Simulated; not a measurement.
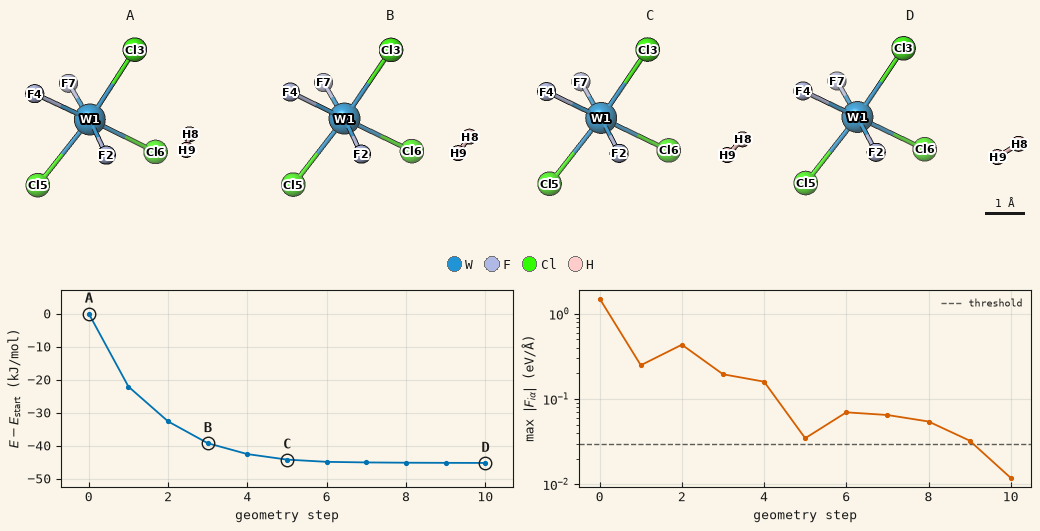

Frames of a relaxation of WH$_{2}$Cl$_{3}$F$_{3}$, marked on the history of the run. The picture is a ball-and-stick view, seen at a tilt.

The run was meant to prepare an end point of a later path (reaction) calculation, from a guessed geometry; whether the relaxed structure still is that end point isn't judged here.

The calculation used RHF/def2-SVP. Set-up: no spin polarisation; force threshold 0.03 eV/Å; at most 50 steps.

**Describe the path.**

The energy falls by 45.2 kJ/mol in 10 geometry steps. Largest force component: 1.5 eV/Å at the start, 0.012 eV/Å at the end. The atom that moves furthest after the best rigid fit is H8 (1.50 Å). Largest moves by element: H 1.50 Å, W 0.38 Å, F 0.37 Å, Cl 0.36 Å. Near-neighbour distances that change, for instance: W1–H8 2.947 → 4.828 Å, H8–H9 0.707 → 0.747 Å, W1–F2 1.835 → 1.829 Å, W1–Cl5 2.295 → 2.291 Å. Bond angles that change, for instance: F2–W1–Cl6 93.8° → 90.9°, F2–W1–F7 175.7° → 178.2°, F4–W1–Cl6 177.6° → 179.9°. Cost: 24 s on 4 threads of Arm Neoverse V1, with other jobs on the host, peak memory 0.39 GiB. From step 0 to 3: H8 moves most (0.58 Å), energy −39.3 kJ/mol. From step 3 to 5: H8 moves most (0.40 Å), energy −4.97 kJ/mol. From step 5 to 10: H8 moves most (0.53 Å), energy −1.01 kJ/mol.

Limits of the set-up: Hartree-Fock leaves out electron correlation.
